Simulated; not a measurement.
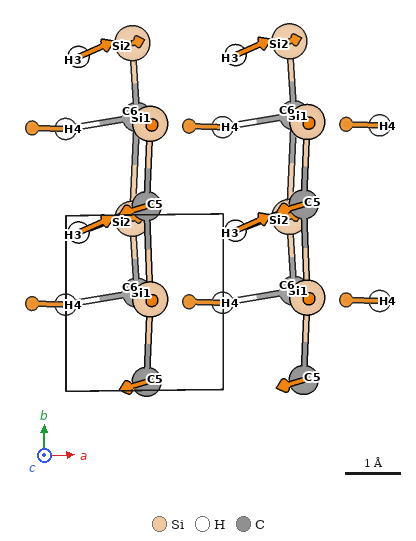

This is a relaxation of solid SiHC (a generated structure, set up in P1) (coarse preliminary run). The starting structure is drawn; orange arrows show the displacements (the part carried along by the change of the cell is left out), at their true length.

The picture is a ball-and-stick view of the cell of the calculation, repeated 2 × 2 × 1 with one cell outlined, seen along the c axis.

These are results of DFT PBE, scalar-relativistic, plane waves, PAW, not measurements.

The input:
```yaml
crystal:
  lattice:
    - [-0.0059669607, -0.0227040627, -2.9047819533]
    - [1.608654042, -2.821670725, -0.0190016191]
    - [-5.0530397598, -2.9527740581, -0.032597539]
  atoms:
    - { symbol: Si, position: [0.535852555, 0.5179113418, 0.8331272766] }
    - { symbol: Si, position: [0.4222474824, 0.9782152367, 0.3468006586] }
    - { symbol: H, position: [0.0797877439, 0.9036304826, 0.6699002872] }
    - { symbol: H, position: [-0.0027296905, 0.4938956952, 0.1793670164] }
    - { symbol: C, position: [0.5131601995, 1.0490289147, 0.6376119555] }
    - { symbol: C, position: [0.4516817096, 0.5573183289, 0.166526139] }
basis:
  ecutwfc: 420
kpoints:
  mp_grid: { grid: [8, 6, 4] }
hamiltonian:
  xc: pbe
scf:
  occupations: { method: gaussian, width: 0.2 }
  lower_state_search: "off"
output:
  forces: true
  stress: true
  eigenvalues: true
relax:
  adjacent_minimum: "off"
  f_tol: 0.025
  max_steps: 60
  cell: { stress_tol: 0.25 }
```

Command:
```bash
dft run input.yaml --threads 1 --pin off --max-ram 2560MiB --backend cpu --events-out ev --progress --plain --runs-dir out
```

Question: Atoms of which element are displaced furthest, and by how much?

Answer: Hydrogen: up to 1.79 Å, against 0.73 Å for carbon.

Question: What did the optimiser do to the structure, and how much energy did it gain?

Answer: The atom that moves furthest relative to the cell is H4 (1.79 Å along [−1 0 −2]). Largest moves by element: H 1.79 Å, C 0.73 Å, Si 0.33 Å. Cell: a 2.905 → 5.302 Å (+82.5 %), b 3.248 → 3.102 Å (−4.5 %), c 5.853 → 5.327 Å (−9.0 %), α 89.4° → 90.0°, β 89.4° → 96.8°, γ 89.3° → 89.9°. Volume +57.6 %. Some distances before and after: H4–C6 1.339 → 3.818 Å, Si1–Si1 2.905 → 5.302 Å, Si1–H4 2.442 → 1.505 Å, Si2–C6 2.149 → 1.776 Å. New near contacts form, among them: Si1–H4 (2.44 → 1.51 Å). Near contacts open, among them: H4–C6 (1.34 → 3.82 Å). Bond angles that change, for instance: Si1–C5–H3 70.2° → 107.1°, Si1–C5–Si2 134.8° → 111.8°, Si2–C5–H3 86.2° → 108.5°. The space group (tolerance 0.01 Å) goes from P1 (No. 1) to Pm (No. 6). After 38 accepted moves (42 points after the start) the energy has fallen by 742 meV per atom. The largest force component goes from 3.8 to 0.022 eV/Å. The pressure goes from −1.47 to 0.03 GPa. The SCF was repeated 4 times at an unchanged geometry on a basis and grid sized afresh for the cell, which shifted the energy by 49.5 meV per atom at most.

The PBE cell relaxation behind this (6 atoms in its input) took 8.1 min of wall time on one thread of Intel Xeon at 2.7 GHz, with a peak memory of 0.51 GiB. The host was shared, so the time is rough. The program was a development build.
